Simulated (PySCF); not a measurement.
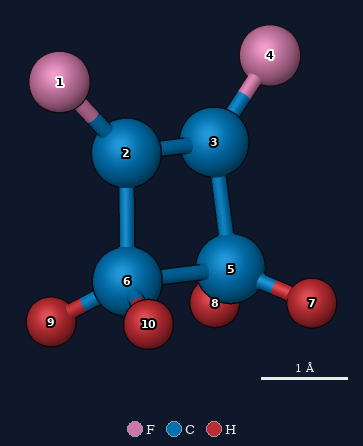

**Figure 1.** The structure as given in the input (ball-and-stick view, seen at a tilt; atoms are numbered from 1 in the order of the input). Bond lengths as drawn: C–C 1.34 to 1.56 Å, C–F 1.32 Å and C–H 1.10 Å.

## C₄H₄F₂: core-level calculation

C₄H₄F₂, SMILES FC1=C(F)CC1, computed with delta-SCF UKS PBE, pcX-2 on the ionised atom, pcseg-1 elsewhere, spin-free X2C (PySCF 2.14.0).

Figures and captions count atoms from 1; the log counts them from 0 in places.

**Input file**
```
{"job": {"kind": "xps", "xc": "PBE"}, "charge": 0, "multiplicity": 1}
F      0.263169     2.390556    -0.284902
C      0.207180     1.081517    -0.159394
C      1.056263     0.069664    -0.361512
F      2.302541    -0.037904    -0.770713
C      0.078973    -0.985577     0.058873
C     -0.918080     0.197916     0.286028
H      0.339018    -1.537051     0.976237
H     -0.228147    -1.698628    -0.722801
H     -1.798375     0.178076    -0.376235
H     -1.246845     0.323135     1.329948
```

The first line tells a small driver script what to run in PySCF; the rest is the geometry in Å.

Launched with:
```bash
OMP_NUM_THREADS=1 python <driver script> task.json out
```

**The program's output**
```
ground state, core basis on atom 0 (F), 135 functions
  cycle   1  E = -354.23680115  |g| = 5.58e-01
  cycle   2  E = -354.15150649  |g| = 9.23e-01
  cycle   3  E = -354.28939780  |g| = 1.42e-01
  cycle   4  E = -354.29267206  |g| = 5.87e-02
  cycle   5  E = -354.29337272  |g| = 1.90e-02
  cycle   6  E = -354.29345197  |g| = 7.44e-03
  cycle   7  E = -354.29346602  |g| = 2.08e-03
  cycle   8  E = -354.29346534  |g| = 1.86e-04
  E(ground) = -354.29283179 Eh
hole in F 1s of atom 0
  cycle   1  E = -327.94438480  |g| = 2.61e+00
  cycle   2  E = -326.88178274  |g| = 2.70e+00
  cycle   3  E = -328.20916446  |g| = 1.07e+00
  cycle   4  E = -328.59418616  |g| = 7.18e-01
  cycle   5  E = -328.84571649  |g| = 1.31e-01
  cycle   6  E = -328.84773785  |g| = 1.15e-01
  cycle   7  E = -328.85316571  |g| = 2.21e-02
  cycle   8  E = -328.85334645  |g| = 6.45e-03
  cycle   9  E = -328.85336239  |g| = 1.18e-03
  cycle  10  E = -328.85336293  |g| = 4.36e-04
  E(ion) = -328.85281700 Eh   <S^2> = 0.7544   hole on atom = 1.000   binding energy = 692.258 eV
ground state, core basis on atom 1 (C), 135 functions
  cycle   1  E = -354.24883949  |g| = 1.11e-01
  cycle   2  E = -354.24521551  |g| = 1.70e-01
  cycle   3  E = -354.24987691  |g| = 2.91e-02
  cycle   4  E = -354.24998445  |g| = 1.43e-02
  cycle   5  E = -354.25001981  |g| = 1.19e-03
  cycle   6  E = -354.25002027  |g| = 5.32e-04
  cycle   7  E = -354.25002141  |g| = 1.94e-04
  E(ground) = -354.24945132 Eh
hole in C 1s of atom 1
  cycle   1  E = -342.96144896  |g| = 1.53e+00
  cycle   2  E = -341.31497487  |g| = 2.49e+00
  cycle   3  E = -343.40030951  |g| = 5.64e-01
  cycle   4  E = -343.44836567  |g| = 4.61e-01
  cycle   5  E = -343.51512277  |g| = 1.35e-01
  cycle   6  E = -343.52167702  |g| = 3.24e-02
  cycle   7  E = -343.52212111  |g| = 7.07e-03
  cycle   8  E = -343.52214030  |g| = 4.41e-03
  cycle   9  E = -343.52214774  |g| = 1.65e-03
  cycle  10  E = -343.52214938  |g| = 8.56e-04
  cycle  11  E = -343.52215078  |g| = 3.15e-04
  E(ion) = -343.52167843 Eh   <S^2> = 0.7699   hole on atom = 1.000   binding energy = 291.918 eV
ground state, core basis on atom 4 (C), 135 functions
  cycle   1  E = -354.24326004  |g| = 7.83e-02
  cycle   2  E = -354.24245366  |g| = 6.78e-02
  cycle   3  E = -354.24272003  |g| = 5.65e-02
  cycle   4  E = -354.24341212  |g| = 2.19e-02
  cycle   5  E = -354.24352253  |g| = 1.98e-03
  cycle   6  E = -354.24352216  |g| = 7.02e-04
  cycle   7  E = -354.24351951  |g| = 1.04e-04
  E(ground) = -354.24305852 Eh
hole in C 1s of atom 4
  cycle   1  E = -343.00801205  |g| = 1.53e+00
  cycle   2  E = -341.73795800  |g| = 2.23e+00
  cycle   3  E = -343.43713874  |g| = 5.48e-01
  cycle   4  E = -343.46406741  |g| = 4.81e-01
  cycle   5  E = -343.55599527  |g| = 1.16e-01
  cycle   6  E = -343.56053858  |g| = 6.10e-02
  cycle   7  E = -343.56192128  |g| = 1.45e-02
  cycle   8  E = -343.56201049  |g| = 4.73e-03
  cycle   9  E = -343.56201881  |g| = 1.98e-03
  cycle  10  E = -343.56202089  |g| = 3.12e-04
  E(ion) = -343.56158186 Eh   <S^2> = 0.7611   hole on atom = 1.000   binding energy = 290.658 eV
```

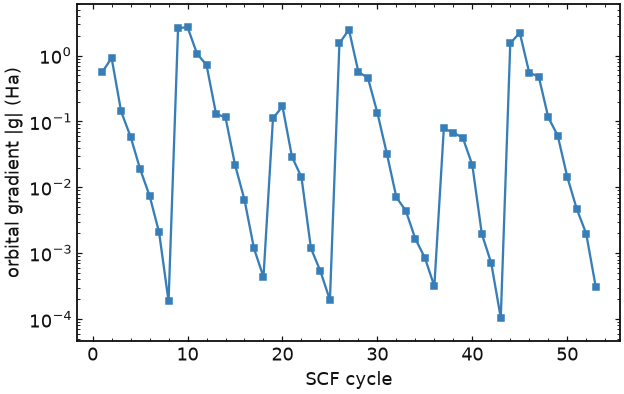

**Figure 2.** Convergence of the self-consistent field: orbital gradient |g| against the SCF cycle. All cycles printed in the log are drawn one after another.

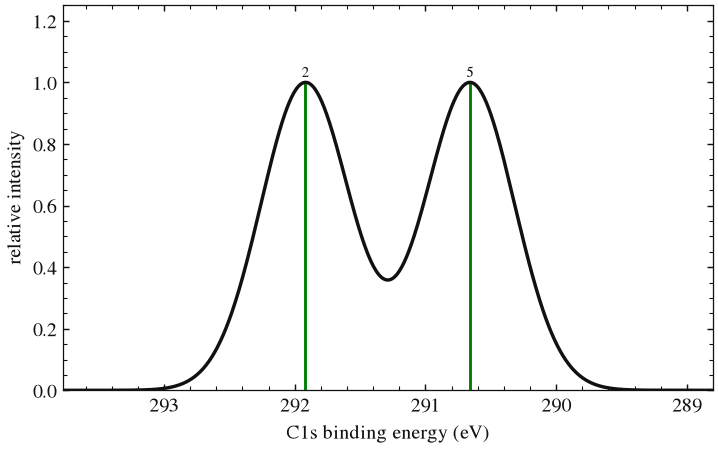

**Figure 3.** C1s binding energies by ΔSCF of the atoms computed, labelled by atom number, with a Gaussian envelope of 0.8 eV full width. They run from 290.66 eV (atom 5) to 291.92 eV (atom 2).

**Key numbers**

- outcome: converged
- hardware: 1 CPU thread, shared host
- wall time: 9.2 s
- peak memory: 0.51 GiB

Hardware used: one thread of Arm Neoverse V2. The machine was shared with other jobs.
